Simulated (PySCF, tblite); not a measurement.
# C3H17ClGe3OSi3, a complex of two parts: infrared bands, NMR shifts, interaction energy and electronic excitations, part 3 of 4

tblite 0.8.0 and PySCF 2.14.0. Atoms count from 0, parts from 1. Earlier steps stand in the parts before.

## 6. Interaction energy: BLYP-D3(BJ)/def2-SVP

Job settings and geometry (Å):

```
{"job": {"kind": "inter", "xc": "BLYP", "basis": "def2-SVP", "disp": "d3bj"}, "charge": 0, "multiplicity": 1, "parts": [{"atoms": "0-16", "charge": 0, "multiplicity": 1}, {"atoms": "17-27", "charge": 0, "multiplicity": 1}]}
C      0.575127    -1.968212    -1.250918
C      1.068634    -1.142216    -2.159165
Ge     0.975559     0.810210    -2.017493
Si    -0.369917     1.598218    -0.247236
Si    -0.379440     0.939425     2.015650
O     -1.757623     0.181640     1.798281
Ge    -2.409376     0.288796    -0.047606
H      0.067092    -1.605464    -0.367341
H      0.646967    -3.043092    -1.335362
H      1.567567    -1.560833    -3.026221
H      0.723302     1.307422    -3.435079
H      2.418449     1.251295    -1.835126
H     -0.878896     2.908663    -0.709468
H      0.710601     0.022290     2.354283
H     -0.494213     2.058768     2.945721
H     -3.816444     0.796703     0.309180
H     -2.675542    -1.227955    -0.196695
Cl    -3.607479     0.202695    -2.637213
C     -2.469831    -0.859043    -3.495547
Si    -1.898908     0.029898    -5.096120
Ge    -2.173580     2.300489    -4.638649
H     -2.981665    -1.797912    -3.684514
H     -1.646003    -1.053053    -2.811068
H     -0.536729    -0.420073    -5.398452
H     -2.774904    -0.427479    -6.180897
H     -3.580431     2.786592    -4.803858
H     -1.396346     3.192382    -5.567770
H     -1.765001     2.761058    -3.274680
```

Method: BLYP-D3(BJ)/def2-SVP interaction energy, counterpoise and uncorrected, gas phase.

Log:

```text
part 1, own basis, geometry of the cluster
coarse grid: 67920 points
cycle   1  E = -4889.3284451717  dE = -5.456e-01  |g| = 1.304e+00  |ddm| = 4.256e+00
cycle   2  E = -4883.1179400096  dE =  6.211e+00  |g| = 4.012e+00  |ddm| = 6.997e+00
cycle   3  E = -4889.4174922743  dE = -6.300e+00  |g| = 8.958e-01  |ddm| = 6.831e+00
cycle   4  E = -4889.6177923241  dE = -2.003e-01  |g| = 2.792e-01  |ddm| = 1.405e+00
cycle   5  E = -4889.6226317574  dE = -4.839e-03  |g| = 2.011e-01  |ddm| = 4.120e-01
cycle   6  E = -4889.6331538105  dE = -1.052e-02  |g| = 7.022e-02  |ddm| = 2.366e-01
cycle   7  E = -4889.6345402846  dE = -1.386e-03  |g| = 2.089e-02  |ddm| = 8.344e-02
cycle   8  E = -4889.6346397899  dE = -9.951e-05  |g| = 5.886e-03  |ddm| = 2.806e-02
cycle   9  E = -4889.6346511875  dE = -1.140e-05  |g| = 2.047e-03  |ddm| = 1.049e-02
cycle  10  E = -4889.6346519402  dE = -7.527e-07  |g| = 1.088e-03  |ddm| = 3.191e-03
final grid: 137272 points
cycle  11  E = -4889.6345785506  dE =  3.629e-07  |g| = 1.794e-03  |ddm| = 3.890e-03
cycle  12  E = -4889.6345767832  dE =  1.767e-06  |g| = 3.388e-03  |ddm| = 5.649e-03
cycle  13  E = -4889.6345791010  dE = -2.318e-06  |g| = 6.785e-04  |ddm| = 3.928e-03
cycle  14  E = -4889.6345791962  dE = -9.518e-08  |g| = 5.523e-05  |ddm| = 7.345e-04
cycle  15  E = -4889.6345791973  dE = -1.082e-09  |g| = 1.529e-05  |ddm| = 1.016e-04
cycle  16  E = -4889.6345791974  dE = -8.185e-11  |g| = 5.409e-06  |ddm| = 2.223e-05
converged SCF energy = -4889.6345791974

part 2, own basis, geometry of the cluster
coarse grid: 42632 points
cycle   1  E = -2868.4178040882  dE = -4.995e-01  |g| = 5.633e-01  |ddm| = 3.189e+00
cycle   2  E = -2868.3941980102  dE =  2.361e-02  |g| = 6.951e-01  |ddm| = 9.522e-01
cycle   3  E = -2868.4603041794  dE = -6.611e-02  |g| = 9.055e-02  |ddm| = 5.881e-01
cycle   4  E = -2868.4624093910  dE = -2.105e-03  |g| = 3.488e-02  |ddm| = 1.312e-01
cycle   5  E = -2868.4627246570  dE = -3.153e-04  |g| = 6.764e-03  |ddm| = 4.346e-02
cycle   6  E = -2868.4627379267  dE = -1.327e-05  |g| = 1.225e-03  |ddm| = 1.072e-02
cycle   7  E = -2868.4627384227  dE = -4.960e-07  |g| = 3.581e-04  |ddm| = 2.327e-03
final grid: 85528 points
cycle   8  E = -2868.4627203634  dE =  1.407e-09  |g| = 4.494e-04  |ddm| = 1.890e-03
cycle   9  E = -2868.4627203148  dE =  4.867e-08  |g| = 5.894e-04  |ddm| = 1.707e-03
cycle  10  E = -2868.4627204330  dE = -1.183e-07  |g| = 3.154e-05  |ddm| = 9.607e-04
cycle  11  E = -2868.4627204333  dE = -2.019e-10  |g| = 7.526e-06  |ddm| = 3.564e-05
converged SCF energy = -2868.4627204333

part 1, own basis, relaxed alone
coarse grid: 67920 points
cycle   1  E = -4889.3401932481  dE = -5.372e-01  |g| = 1.295e+00  |ddm| = 4.263e+00
cycle   2  E = -4883.4357855746  dE =  5.904e+00  |g| = 3.985e+00  |ddm| = 6.957e+00
cycle   3  E = -4889.4327487992  dE = -5.997e+00  |g| = 8.813e-01  |ddm| = 6.795e+00
cycle   4  E = -4889.6229713039  dE = -1.902e-01  |g| = 2.717e-01  |ddm| = 1.370e+00
cycle   5  E = -4889.6280380928  dE = -5.067e-03  |g| = 1.898e-01  |ddm| = 3.949e-01
cycle   6  E = -4889.6373017705  dE = -9.264e-03  |g| = 6.847e-02  |ddm| = 2.249e-01
cycle   7  E = -4889.6386202835  dE = -1.319e-03  |g| = 1.940e-02  |ddm| = 8.060e-02
cycle   8  E = -4889.6387080759  dE = -8.779e-05  |g| = 5.472e-03  |ddm| = 2.656e-02
cycle   9  E = -4889.6387179988  dE = -9.923e-06  |g| = 1.762e-03  |ddm| = 9.681e-03
final grid: 137272 points
cycle  10  E = -4889.6386379664  dE =  1.777e-06  |g| = 3.544e-03  |ddm| = 6.584e-03
cycle  11  E = -4889.6386259866  dE =  1.198e-05  |g| = 8.538e-03  |ddm| = 1.152e-02
cycle  12  E = -4889.6386402268  dE = -1.424e-05  |g| = 1.168e-03  |ddm| = 8.588e-03
cycle  13  E = -4889.6386405546  dE = -3.278e-07  |g| = 9.745e-05  |ddm| = 1.562e-03
cycle  14  E = -4889.6386405579  dE = -3.322e-09  |g| = 2.232e-05  |ddm| = 1.722e-04
cycle  15  E = -4889.6386405581  dE = -1.673e-10  |g| = 6.085e-06  |ddm| = 3.031e-05
converged SCF energy = -4889.6386405581

part 2, own basis, relaxed alone
coarse grid: 42632 points
cycle   1  E = -2868.4187973671  dE = -5.030e-01  |g| = 5.624e-01  |ddm| = 3.187e+00
cycle   2  E = -2868.3955892676  dE =  2.321e-02  |g| = 6.932e-01  |ddm| = 9.616e-01
cycle   3  E = -2868.4610752322  dE = -6.549e-02  |g| = 8.996e-02  |ddm| = 5.889e-01
cycle   4  E = -2868.4631451600  dE = -2.070e-03  |g| = 3.515e-02  |ddm| = 1.312e-01
cycle   5  E = -2868.4634667491  dE = -3.216e-04  |g| = 6.780e-03  |ddm| = 4.446e-02
cycle   6  E = -2868.4634801679  dE = -1.342e-05  |g| = 1.210e-03  |ddm| = 1.087e-02
cycle   7  E = -2868.4634806579  dE = -4.899e-07  |g| = 3.467e-04  |ddm| = 2.281e-03
final grid: 85528 points
cycle   8  E = -2868.4634644133  dE =  3.540e-09  |g| = 4.356e-04  |ddm| = 1.720e-03
cycle   9  E = -2868.4634643658  dE =  4.750e-08  |g| = 5.786e-04  |ddm| = 1.634e-03
cycle  10  E = -2868.4634644784  dE = -1.126e-07  |g| = 4.513e-05  |ddm| = 9.149e-04
cycle  11  E = -2868.4634644789  dE = -4.525e-10  |g| = 9.405e-06  |ddm| = 4.902e-05
converged SCF energy = -2868.4634644789

cluster
final grid: 222800 points
cycle   1  E = -7758.0944864805  dE = -1.825e-02  |g| = 6.988e-02  |ddm| = 8.868e-01
cycle   2  E = -7758.0933523751  dE =  1.134e-03  |g| = 9.304e-02  |ddm| = 2.853e-01
cycle   3  E = -7758.0959876981  dE = -2.635e-03  |g| = 1.711e-02  |ddm| = 1.577e-01
cycle   4  E = -7758.0960552228  dE = -6.752e-05  |g| = 6.294e-03  |ddm| = 2.432e-02
cycle   5  E = -7758.0960641010  dE = -8.878e-06  |g| = 1.967e-03  |ddm| = 8.833e-03
cycle   6  E = -7758.0960649771  dE = -8.761e-07  |g| = 4.301e-04  |ddm| = 2.609e-03
cycle   7  E = -7758.0960650133  dE = -3.617e-08  |g| = 2.017e-04  |ddm| = 6.763e-04
cycle   8  E = -7758.0960650230  dE = -9.773e-09  |g| = 6.716e-05  |ddm| = 2.466e-04
cycle   9  E = -7758.0960650242  dE = -1.161e-09  |g| = 1.759e-05  |ddm| = 9.205e-05
cycle  10  E = -7758.0960650243  dE = -9.095e-11  |g| = 7.235e-06  |ddm| = 3.280e-05
converged SCF energy = -7758.0960650243

part 1 in the basis of the cluster
final grid: 222800 points
cycle   1  E = -4889.6361063444  dE = -1.510e-03  |g| = 3.113e-03  |ddm| = 3.614e-01
cycle   2  E = -4889.6361004580  dE =  5.886e-06  |g| = 5.979e-03  |ddm| = 1.248e-02
cycle   3  E = -4889.6361090961  dE = -8.638e-06  |g| = 1.614e-03  |ddm| = 7.522e-03
cycle   4  E = -4889.6361096087  dE = -5.126e-07  |g| = 4.561e-04  |ddm| = 2.204e-03
cycle   5  E = -4889.6361096586  dE = -4.989e-08  |g| = 1.374e-04  |ddm| = 6.441e-04
cycle   6  E = -4889.6361096631  dE = -4.455e-09  |g| = 5.178e-05  |ddm| = 1.898e-04
cycle   7  E = -4889.6361096636  dE = -5.275e-10  |g| = 2.536e-05  |ddm| = 6.445e-05
converged SCF energy = -4889.6361096636

part 2 in the basis of the cluster
final grid: 222800 points
cycle   1  E = -2868.4671376973  dE = -4.447e-03  |g| = 1.514e-02  |ddm| = 3.864e-01
cycle   2  E = -2868.4671104397  dE =  2.726e-05  |g| = 1.819e-02  |ddm| = 5.853e-02
cycle   3  E = -2868.4672030957  dE = -9.266e-05  |g| = 1.600e-03  |ddm| = 3.132e-02
cycle   4  E = -2868.4672037747  dE = -6.790e-07  |g| = 9.889e-04  |ddm| = 3.473e-03
cycle   5  E = -2868.4672040296  dE = -2.550e-07  |g| = 2.814e-04  |ddm| = 1.192e-03
cycle   6  E = -2868.4672040544  dE = -2.478e-08  |g| = 4.491e-05  |ddm| = 3.895e-04
cycle   7  E = -2868.4672040551  dE = -7.235e-10  |g| = 1.596e-05  |ddm| = 8.704e-05
converged SCF energy = -2868.4672040551

Interaction energy (kcal/mol)
  counterpoise       -8.289
  uncorrected       -12.071
  dispersion part   -12.838
  deformation         3.171
  binding            -5.118

Decomposition of the uncorrected value (kcal/mol)
  electrostatic     -11.027
  Pauli              24.235
  orbital           -12.441
  dispersion        -12.838

Charge of each part in the cluster: -0.048 0.048
```

Wall time 2.3 min (1 thread of Intel Xeon 6975P-C, shared host); peak memory 1.6 GiB.

Counterpoise interaction energy: -8.29 kcal/mol.

## 7. Excited states and response: WP04/def2-SVP in dimethylsulfoxide

Settings changed since step 6:

```diff
@@ -1,2 +1,2 @@
-{"job": {"kind": "inter", "xc": "BLYP", "basis": "def2-SVP", "disp": "d3bj"}, "charge": 0, "multiplicity": 1, "parts": [{"atoms": "0-16", "charge": 0, "multiplicity": 1}, {"atoms": "17-27", "charge": 0, "multiplicity": 1}]}
+{"job": {"kind": "uv", "xc": "WP04", "basis": "def2-SVP", "nstates": 3, "ntriplets": 4, "tda": false, "solvent": "dimethylsulfoxide", "scf": {"aux": "def2-universal-jkfit"}}, "charge": 0, "multiplicity": 1, "parts": [{"atoms": "0-16", "charge": 0, "multiplicity": 1}, {"atoms": "17-27", "charge": 0, "multiplicity": 1}]}
 C      0.575127    -1.968212    -1.250918
```

Level: TDDFT WP04/def2-SVP, vertical, IEF-PCM dimethylsulfoxide (non-equilibrium linear response), core orbitals frozen in the response.

Log:

```text
final grid: 222800 points
cycle   1  E = -7810.0462911549  dE = -1.101e+00  |g| = 1.231e+00  |ddm| = 5.309e+00
cycle   2  E = -7806.7349266432  dE =  3.311e+00  |g| = 3.380e+00  |ddm| = 5.470e+00
cycle   3  E = -7810.3199296052  dE = -3.585e+00  |g| = 4.180e-01  |ddm| = 5.123e+00
cycle   4  E = -7810.3531423884  dE = -3.321e-02  |g| = 2.572e-01  |ddm| = 8.196e-01
cycle   5  E = -7810.3697937817  dE = -1.665e-02  |g| = 6.839e-02  |ddm| = 2.934e-01
cycle   6  E = -7810.3709320109  dE = -1.138e-03  |g| = 2.746e-02  |ddm| = 8.738e-02
cycle   7  E = -7810.3711265230  dE = -1.945e-04  |g| = 7.053e-03  |ddm| = 2.716e-02
cycle   8  E = -7810.3711388508  dE = -1.233e-05  |g| = 1.733e-03  |ddm| = 8.348e-03
cycle   9  E = -7810.3711395308  dE = -6.800e-07  |g| = 6.329e-04  |ddm| = 2.085e-03
cycle  10  E = -7810.3711396179  dE = -8.702e-08  |g| = 2.259e-04  |ddm| = 8.128e-04
cycle  11  E = -7810.3711396323  dE = -1.446e-08  |g| = 6.627e-05  |ddm| = 2.999e-04
cycle  12  E = -7810.3711396332  dE = -9.277e-10  |g| = 1.045e-05  |ddm| = 7.138e-05
converged SCF energy = -7810.3711396332

Static polarisability (au): isotropic 281.953, principal 259.802 279.587 306.470

Singlet excitations
state   eV       nm        f      main configurations
  1   5.0703    244.5   0.00259   H->L 0.95
  2   5.4968    225.6   0.00347   H-3->L 0.64, H-2->L 0.35
  3   5.5519    223.3   0.00885   H-2->L 0.55, H-3->L 0.30, H-1->L 0.14

Triplet excitations (Tamm-Dancoff, eV): 4.3318 4.6400 4.7662 5.1164

== part 1 alone, relaxed ==
final grid: 137272 points
cycle   1  E = -4921.7603143592  dE = -6.122e-01  |g| = 1.181e+00  |ddm| = 4.219e+00
cycle   2  E = -4918.8503719779  dE =  2.910e+00  |g| = 3.270e+00  |ddm| = 5.020e+00
cycle   3  E = -4922.0206948983  dE = -3.170e+00  |g| = 3.385e-01  |ddm| = 4.657e+00
cycle   4  E = -4922.0390224690  dE = -1.833e-02  |g| = 2.406e-01  |ddm| = 6.758e-01
cycle   5  E = -4922.0542245352  dE = -1.520e-02  |g| = 5.168e-02  |ddm| = 2.582e-01
cycle   6  E = -4922.0548344823  dE = -6.099e-04  |g| = 2.439e-02  |ddm| = 6.629e-02
cycle   7  E = -4922.0549912346  dE = -1.568e-04  |g| = 4.905e-03  |ddm| = 2.296e-02
cycle   8  E = -4922.0549971030  dE = -5.868e-06  |g| = 1.134e-03  |ddm| = 6.087e-03
cycle   9  E = -4922.0549973841  dE = -2.812e-07  |g| = 3.673e-04  |ddm| = 1.388e-03
cycle  10  E = -4922.0549974053  dE = -2.111e-08  |g| = 1.209e-04  |ddm| = 4.674e-04
cycle  11  E = -4922.0549974081  dE = -2.805e-09  |g| = 1.677e-05  |ddm| = 1.275e-04
cycle  12  E = -4922.0549974081  dE = -8.822e-11  |g| = 2.731e-06  |ddm| = 2.540e-05
converged SCF energy = -4922.0549974081

Static polarisability (au): isotropic 180.142, principal 158.871 171.029 210.526

Singlet excitations
state   eV       nm        f      main configurations
  1   4.9762    249.2   0.00079   H->L 0.93
  2   5.3054    233.7   0.00631   H-1->L 0.91
  3   5.3925    229.9   0.01914   H-3->L 0.81, H-2->L 0.14

Triplet excitations (Tamm-Dancoff, eV): 4.3655 4.4624 4.6939 5.1469

== part 2 alone, relaxed ==
final grid: 85528 points
cycle   1  E = -2888.3019449736  dE = -5.714e-01  |g| = 3.159e-01  |ddm| = 3.177e+00
cycle   2  E = -2888.3100416288  dE = -8.097e-03  |g| = 2.762e-01  |ddm| = 8.144e-01
cycle   3  E = -2888.3283637295  dE = -1.832e-02  |g| = 5.463e-02  |ddm| = 3.658e-01
cycle   4  E = -2888.3290740207  dE = -7.103e-04  |g| = 1.801e-02  |ddm| = 6.730e-02
cycle   5  E = -2888.3291599738  dE = -8.595e-05  |g| = 3.361e-03  |ddm| = 2.385e-02
cycle   6  E = -2888.3291627854  dE = -2.812e-06  |g| = 8.095e-04  |ddm| = 4.525e-03
cycle   7  E = -2888.3291629013  dE = -1.159e-07  |g| = 2.425e-04  |ddm| = 1.081e-03
cycle   8  E = -2888.3291629112  dE = -9.862e-09  |g| = 2.187e-05  |ddm| = 2.469e-04
cycle   9  E = -2888.3291629113  dE = -1.478e-10  |g| = 4.452e-06  |ddm| = 4.810e-05
converged SCF energy = -2888.3291629113

Static polarisability (au): isotropic 92.103, principal 79.176 91.306 105.826

Singlet excitations
state   eV       nm        f      main configurations
  1   6.8900    179.9   0.00373   H->L 0.96
  2   7.3066    169.7   0.00185   H-2->L 0.91
  3   7.4522    166.4   0.03679   H->L+1 0.56, H-1->L 0.35

Triplet excitations (Tamm-Dancoff, eV): 6.2992 6.7231 6.7626 7.0370
```

Run time: 2.8 min. Hardware: 1 thread of Intel Xeon 6975P-C, shared host; peak memory 2.1 GiB.

Frontier orbitals and where they lie:

```tsv
orbital	eV	atoms
HOMO−3	-8.89	O5 52 %, Si4 8 %, H14 7 %
HOMO−2	-8.82	C0 37 %, C1 34 %, O5 7 %
HOMO−1	-8.76	Si3 32 %, Ge6 26 %, Si4 14 %
HOMO	-8.45	O5 36 %, Si3 25 %, Ge2 13 %
LUMO	-2.84	Ge6 37 %, Si3 33 %, Si4 8 %
LUMO+1	-2.40	Ge2 21 %, Si3 18 %, C0 16 %
LUMO+2	-2.03	Si4 14 %, C0 12 %, C1 12 %
```

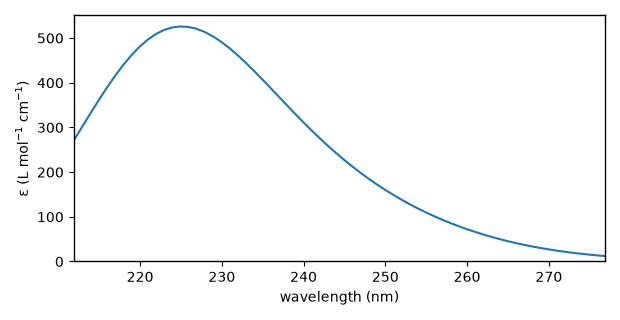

Absorption spectrum: each of the 3 states is a Gaussian band of 0.4 eV half-width at 1/e. Beyond the last state computed it falls off for lack of states.

Ground-state properties from the same run:

```tsv
property	computed
dipole moment (D)	4.77
polarisability (Å³)	41.78
HOMO–LUMO gap (eV)	5.61
−ε(HOMO) (eV)	8.45
```

Against the parts alone, each relaxed by itself:

```tsv
part	S1 alone (eV)	f	α alone (Å³)
1	4.98	0.001	26.69
2	6.89	0.004	13.65
```

(Part 3 of 4 ends here.)
